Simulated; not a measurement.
**C₃H₉AlO (SMILES [CH3][Al]([CH3])[CH2]O): density, localisation and related maps**

```xyz
14

C    -1.5375    1.0175    0.5233
Al    0.0877    0.0344    0.2026
C     1.2327   -0.4330    1.7250
C     0.6686   -0.5112   -1.6511
O    -0.3512   -0.0723   -2.5885
H    -1.6935    1.2941    1.5929
H    -1.5176    2.0176   -0.0508
H    -2.4140    0.4802    0.1579
H     2.1483   -0.9853    1.4124
H     0.6994   -1.0561    2.4832
H     1.5972    0.4942    2.2616
H     0.7086   -1.6213   -1.6788
H     1.5308   -0.0456   -1.9036
H    -1.1723   -0.6424   -2.4573
```

The fields and orbitals are those of the mean-field reference, not of the correlated method.

Theory: SCF B2PLYP, Gaussian basis.

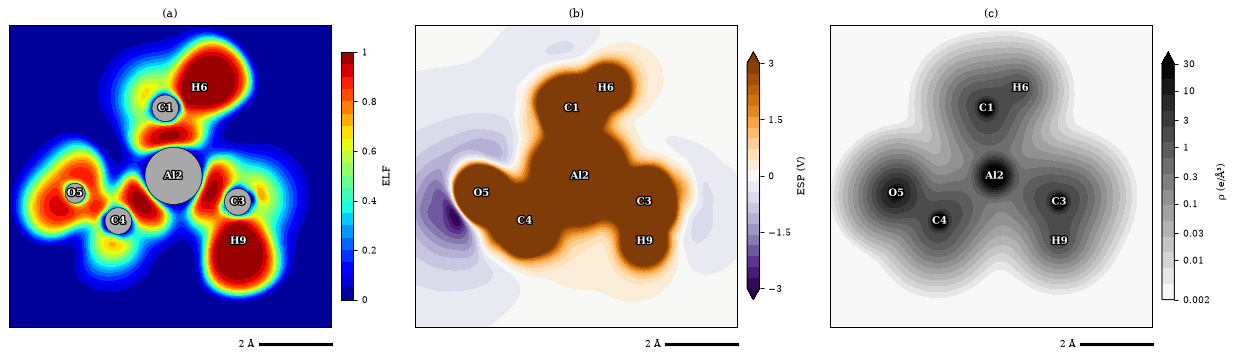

Figure 1. (a) electron localisation function; (b) electrostatic potential; (c) electron density on the plane of atoms C1, Al2 and C4. Grey discs cover the atomic cores in the ELF map.

Q: Describe what can be read from this map.

A: The section cuts through C, Al, O and H sites.
C–O (1.45 Å): ρ at the midpoint is about 1.9 e/Å³, with its minimum of 1.6 e/Å³ about 0.5 Å from C; the ELF peaks at about 0.85 between the atoms; a polar covalent bond.
C–Al (1.93 Å): the density is about 0.76 e/Å³ at the midpoint; the ELF peaks at about 0.95 between the atoms: a polar covalent bond.
C–Al (2.02 Å): the density is about 0.71 e/Å³ at the midpoint; the ELF peaks at about 1 between the atoms, as expected for a shared but strongly polarised pair.
The ELF also peaks beside O5, away from the bonds: lone-pair regions.
In this plane, outside the dense part of the molecule, the potential is most negative (−2.8 V) near O5.

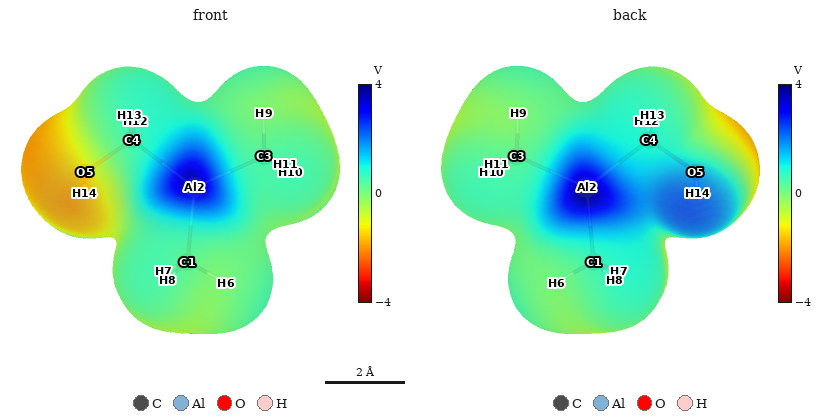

Figure 2. The molecular electrostatic potential painted on the density surface at 0.002 e/bohr³, seen from the front and from behind; the colour scale runs from red (negative) to blue (positive).

Q: Which sites attract a positive test charge, and which a negative one?

A: A positive charge is drawn to the negative regions and a negative charge to the positive ones. The most negative region (about −2.0 V) lies over O5, the most positive (about +3.6 V) over Al2. O5 is a likely acceptor of a hydrogen bond.

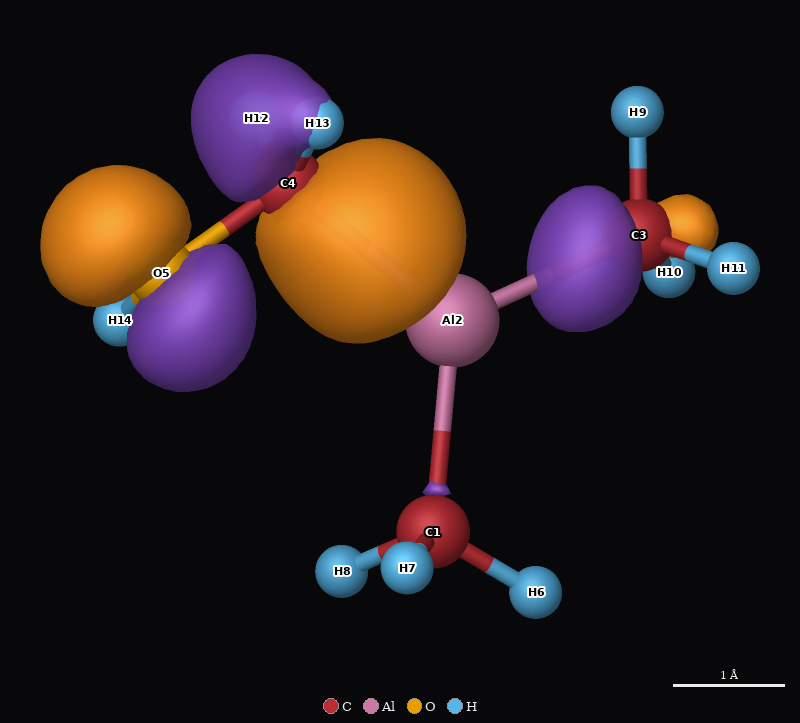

Figure 3. The HOMO at ±0.15 Å⁻³ᐟ² (orange and purple are the two phases), seen at a tilt.

Q: Describe this orbital and give its energy.

A: By Hirshfeld shares it lies mainly on O5 (about 35 %), C4 (about 30 %), Al2 (about 15 %) and C3 (about 5 %). Its energy is −7.26 eV.

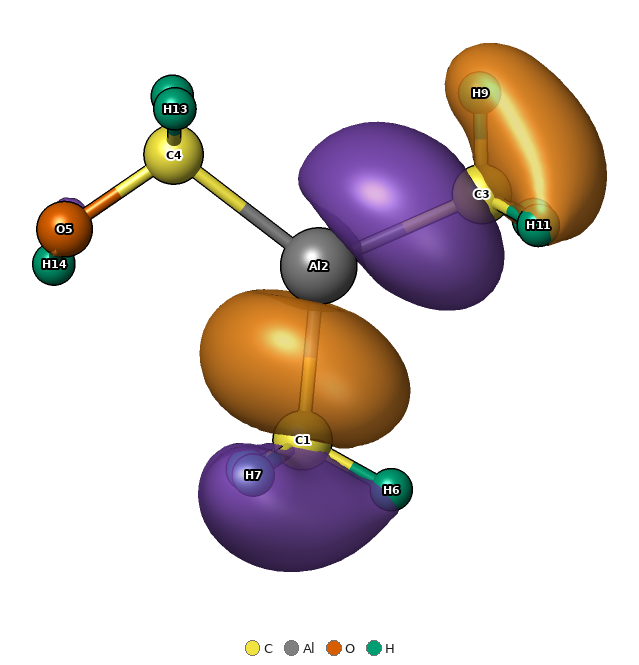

Figure 4. The HOMO−1 at ±0.1 Å⁻³ᐟ² (orange and purple are the two phases), seen across its widest extent.

Q: Where does this orbital lie, and at what energy?

A: By Hirshfeld shares it lies mainly on C1 (about 30 %), C3 (about 30 %) and Al2 (about 20 %). Its energy is −8.67 eV.

The run behind this (14 atoms in its input) took 5.5 s (wall time) on one thread of Arm Neoverse V1. The host was shared, and the program was a development build.
